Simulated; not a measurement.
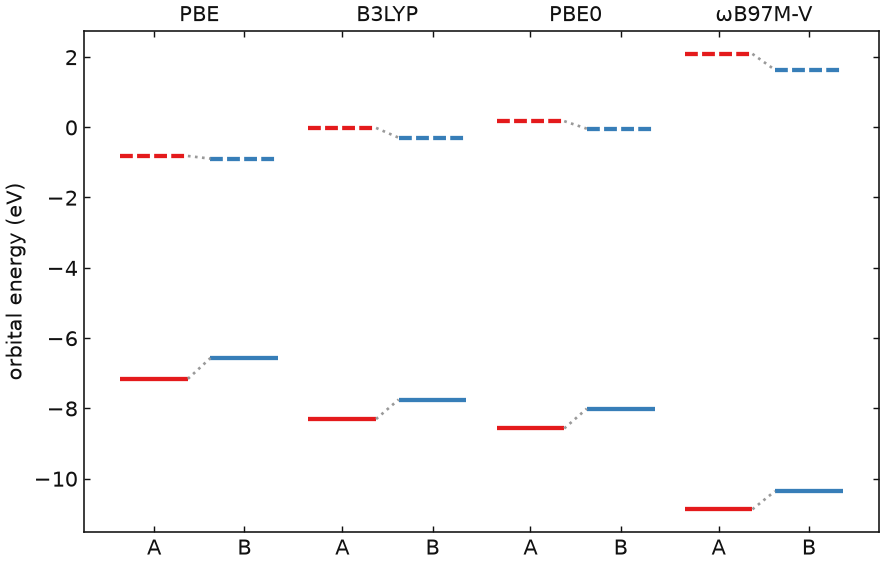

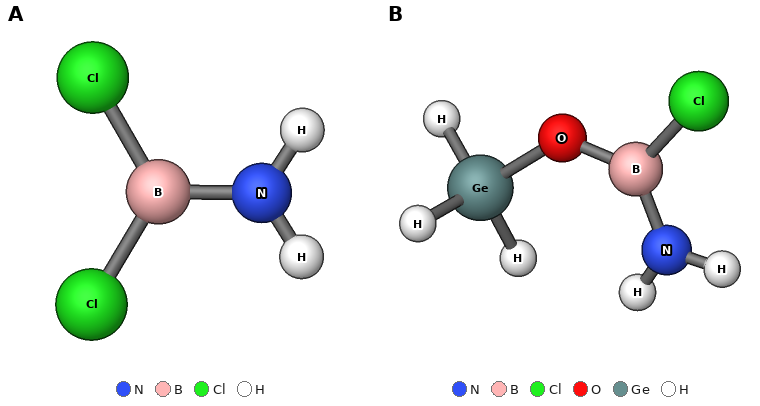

One change: A, BNH₂Cl₂ (SMILES NB(Cl)Cl), becomes B, BGeNH₅OCl (SMILES NB(Cl)[O][GeH3]). Cl on B is replaced by GeH₃O (bound through O). HOMO (solid) and LUMO (dashed) computed in def2-TZVPP at PBE0-D4/def2-TZVP geometries, both minima by their frequencies, gas phase. Empty levels above zero depend strongly on the basis.

Q: What does the change do to HOMO and LUMO?

A: PBE: the HOMO rises by 0.59 eV, the LUMO falls by 0.08 eV, and the separation goes from 6.34 to 5.67 eV. B3LYP: the HOMO rises by 0.56 eV, the LUMO falls by 0.28 eV, and the separation goes from 8.29 to 7.45 eV. PBE0: the HOMO rises by 0.56 eV, the LUMO falls by 0.21 eV, and the separation goes from 8.75 to 7.97 eV. ωB97M-V: the HOMO rises by 0.52 eV, the LUMO falls by 0.46 eV, and the separation goes from 12.96 to 11.99 eV.

Q: Do the functionals agree on the effect?

A: They agree on the direction for both levels; the HOMO shift lies between 0.52 and 0.59 eV and the LUMO shift between −0.46 and −0.08 eV, while the separations themselves differ by up to 6.6 eV between functionals.

Known limits of this run: one conformer of each flexible molecule.
